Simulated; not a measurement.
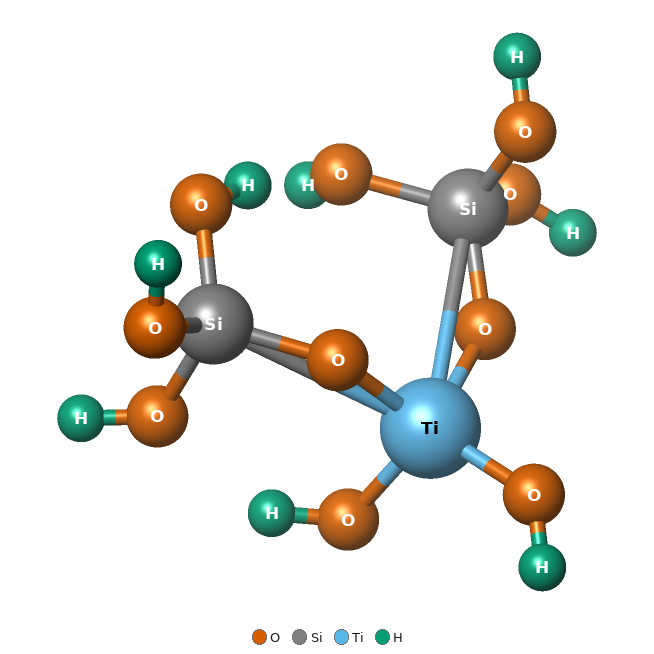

The picture shows the input geometry.

The calculation was set up as follows.

```yaml
crystal:
  periodic: [false, false, false]
  atoms:
    - {symbol: O, position_ang: [-3.458737, -1.060489, 1.140945]}
    - {symbol: Si, position_ang: [-2.333415, -0.228377, 0.299791]}
    - {symbol: O, position_ang: [-1.563041, 0.679869, 1.446095]}
    - {symbol: O, position_ang: [-2.938077, 0.798667, -0.805279]}
    - {symbol: O, position_ang: [-1.335503, -1.220654, -0.482855]}
    - {symbol: Ti, position_ang: [0.371521, -1.351597, -1.119224]}
    - {symbol: O, position_ang: [1.380215, -2.294542, 0.008633]}
    - {symbol: O, position_ang: [0.403082, -2.036159, -2.779448]}
    - {symbol: O, position_ang: [1.091054, 0.294418, -1.022504]}
    - {symbol: Si, position_ang: [1.841392, 1.219964, 0.088086]}
    - {symbol: O, position_ang: [2.984626, 2.195782, -0.533508]}
    - {symbol: O, position_ang: [2.616042, 0.117167, 1.037179]}
    - {symbol: O, position_ang: [0.778730, 2.146525, 0.885746]}
    - {symbol: H, position_ang: [-3.801172, -1.860612, 0.740401]}
    - {symbol: H, position_ang: [-1.567789, 0.304945, 2.329514]}
    - {symbol: H, position_ang: [-3.495766, 1.509615, -0.486963]}
    - {symbol: H, position_ang: [2.015840, -1.817771, 0.564216]}
    - {symbol: H, position_ang: [1.001721, -2.650337, -3.205843]}
    - {symbol: H, position_ang: [2.693899, 3.065124, -0.812750]}
    - {symbol: H, position_ang: [3.267765, 0.458521, 1.650985]}
    - {symbol: H, position_ang: [-0.076987, 1.740644, 1.103785]}
basis:
  gaussian: {orbitals: def2-SVP}
hamiltonian: {xc: {name: PBE}, dispersion: d3bjatm}
md: {timestep: 0.5 fs, n_steps: 30, ensemble: nve, temperature: 300, initial_velocities: maxwell_boltzmann, seed: 715}
```

It was started with:

```sh
dft run in.yaml --threads 11 --pin off --events-out ev --progress --plain --max-ram 174080MiB --backend cuda --devices 0, --max-vram 75GiB
```

What the program printed (its end):

```
mean field -59429.01105628 eV, -2183.9758738878 hartree, gradient 1.3e-5 eV, S^2 0.000000; 1 other end points of the search recorded, 0 dependent functions left out
the calculation of the forces begins
reference -59429.01115055 eV, -2183.9758773521 hartree; 69, 69 occupied and 178, 178 virtual orbitals, 2666 factors
md step    30: t =    15.00 fs  T =   271.6 K  F+E_penalty+E_count = -59429.62672996 eV  E_kin = 0.667075 eV  conserved = -59428.95965450 eV  (38 SCF iters)
Total energy: -59429.62682423 eV, -2183.9985029427 hartree
Atom 0 at    -3.412259    -1.129157     1.147906 Å, force    -0.219343    -0.976943    -0.402492 eV/Å
Atom 1 at    -2.324907    -0.207815     0.282662 Å, force    -0.547050    -0.074862    -0.024852 eV/Å
Atom 2 at    -1.619187     0.794156     1.450818 Å, force     0.268488    -0.250901     0.305066 eV/Å
Atom 3 at    -3.039678     0.786042    -0.839277 Å, force     0.555851    -0.637233    -0.251580 eV/Å
Atom 4 at    -1.284104    -1.245908    -0.465525 Å, force    -1.132911     0.368305     0.202330 eV/Å
Atom 5 at     0.373354    -1.341758    -1.133210 Å, force     0.121768     0.211570    -0.186768 eV/Å
Atom 6 at     1.273492    -2.323611     0.029172 Å, force     1.419241     0.286984     0.471589 eV/Å
Atom 7 at     0.394136    -2.083509    -2.745148 Å, force    -0.480223     0.302654    -0.400924 eV/Å
Atom 8 at     1.103344     0.311571    -1.091845 Å, force     0.147681     0.347998     0.234639 eV/Å
Atom 9 at     1.832411     1.234099     0.099998 Å, force     0.750859     0.228954    -0.020587 eV/Å
Atom 10 at     3.058516     2.222346    -0.550909 Å, force    -0.870724    -0.315354     0.474717 eV/Å
Atom 11 at     2.689845     0.105412     1.052311 Å, force     0.241450     0.416324    -0.410429 eV/Å
Atom 12 at     0.742056     2.098530     0.999645 Å, force    -0.297334    -0.465597    -0.274914 eV/Å
Atom 13 at    -3.585523    -2.011460     0.712372 Å, force     0.214097     1.015990     0.517295 eV/Å
Atom 14 at    -1.520547     0.330812     2.314153 Å, force    -0.084275     0.200895    -0.339068 eV/Å
Atom 15 at    -3.431845     1.608320    -0.535028 Å, force    -0.198528     0.425590     0.311724 eV/Å
Atom 16 at     2.093797    -1.792027     0.273900 Å, force    -0.527941    -0.448546     0.233677 eV/Å
Atom 17 at     1.003736    -2.698963    -3.149829 Å, force     0.498603    -0.570753    -0.357810 eV/Å
Atom 18 at     2.778375     3.133403    -0.768673 Å, force    -0.004321    -0.237396     0.067939 eV/Å
Atom 19 at     3.587335     0.476852     1.216117 Å, force    -0.366665    -0.293241     0.002452 eV/Å
Atom 20 at    -0.132692     1.613829     1.167343 Å, force     0.511275     0.465563    -0.152003 eV/Å
Dipole moment:     0.051271     0.022049     0.115350 e Å
```

The calculation finished and met its thresholds.

The calculation behind this (21 atoms in its input) took 31 s on one NVIDIA H100 GPU, with 11 threads of AMD EPYC 7R13. The host was shared with other jobs. The program was a development build.
